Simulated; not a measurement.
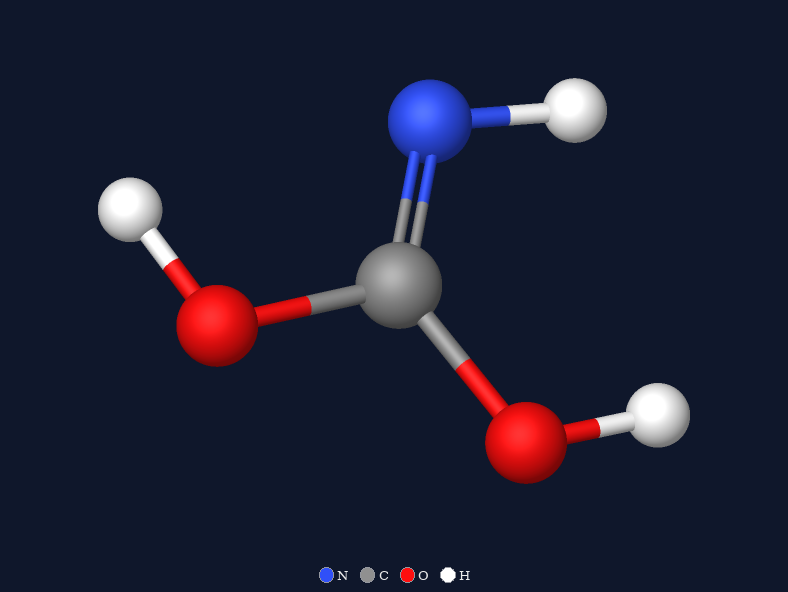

Starting geometry of the run.

Input:

```yaml
crystal:
  periodic: [false, false, false]
  atoms:
    - {symbol: N, position_ang: [-0.656781, 0.744881, 0.517174]}
    - {symbol: C, position_ang: [0.149377, -0.107749, 0.047670]}
    - {symbol: O, position_ang: [1.114730, -0.642163, 0.792031]}
    - {symbol: O, position_ang: [0.231505, -0.634764, -1.182003]}
    - {symbol: H, position_ang: [-1.340427, 1.068785, -0.156640]}
    - {symbol: H, position_ang: [1.024887, -0.241413, 1.664927]}
    - {symbol: H, position_ang: [-0.461992, -0.255576, -1.728760]}
basis:
  gaussian: {orbitals: "6-31G*"}
hamiltonian: {xc: {name: r2SCAN}, dispersion: d4}
md: {timestep: 0.5 fs, n_steps: 30, ensemble: nvt_nose_hoover, temperature: 1500, initial_velocities: maxwell_boltzmann, seed: 86}
```

Command:

```sh
dft run in.yaml --threads 2 --pin off --events-out ev --progress --plain --max-ram 4352MiB
```

What the program printed (its end):

```
mean field -6665.34214415 eV, -244.9468058662 hartree, gradient 2.2e-5 eV, S^2 0.000000; 1 other end points of the search recorded, 0 dependent functions left out
the calculation of the forces begins
reference -6665.34214875 eV, -244.9468060353 hartree; 16, 16 occupied and 50, 50 virtual orbitals, 749 factors
md step    30: t =    15.00 fs  T =   618.9 K  F+E_penalty+E_count = -6665.36352606 eV  E_kin = 0.399967 eV  conserved = -6664.96739773 eV  (29 SCF iters)
Total energy: -6665.36353066 eV, -244.9475918061 hartree
Atom 0 at    -0.703550     0.765075     0.554299 Å, force    -0.827378     1.423060    -0.307607 eV/Å
Atom 1 at     0.065299    -0.060687     0.017115 Å, force     3.920822    -2.587525     1.506521 eV/Å
Atom 2 at     1.137409    -0.685883     0.783331 Å, force    -1.851944     1.354134    -0.795236 eV/Å
Atom 3 at     0.284903    -0.678303    -1.177435 Å, force    -2.233562     2.103353    -1.234083 eV/Å
Atom 4 at    -1.346917     1.357983    -0.011871 Å, force     0.572822    -1.032183     0.206728 eV/Å
Atom 5 at     1.338093    -0.069352     1.509637 Å, force    -0.399206    -0.114638     0.074279 eV/Å
Atom 6 at    -0.324462    -0.173256    -1.804457 Å, force     0.818445    -1.146200     0.549398 eV/Å
Dipole moment:    -0.248061     0.412550    -0.369719 e Å
```

The calculation finished and met its thresholds.

Timing: the run behind this (7 atoms in its input) took 39 s (wall time) on 2 threads of Arm Neoverse V2. The host was shared, so the time is rough. The program was a development build.
